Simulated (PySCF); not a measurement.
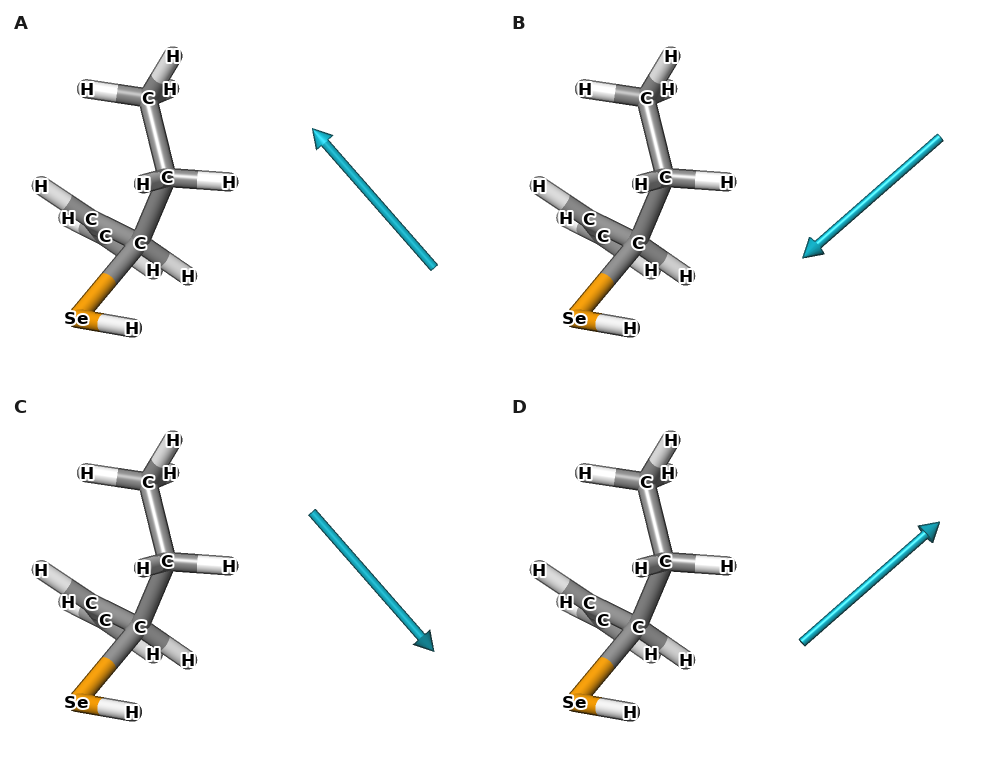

The same molecule four times, each with an arrow. Geometry: an image of a reaction path computed with GFN2-xTB, not a minimum. Properties computed with PBE0/pcSseg-1, gas phase (PySCF 2.14.0).

Question: Which arrow points along the dipole moment, from the negative to the positive end?

Answer: D. The dipole moment is 1.72 D.

Timing: the PBE0/pcSseg-1 NMR shielding run behind this (16 atoms in its input) took 20 s of wall time on one thread of Intel Xeon Platinum 8581C, with a peak memory of 0.91 GiB. The host was shared with other jobs, which can slow a run.
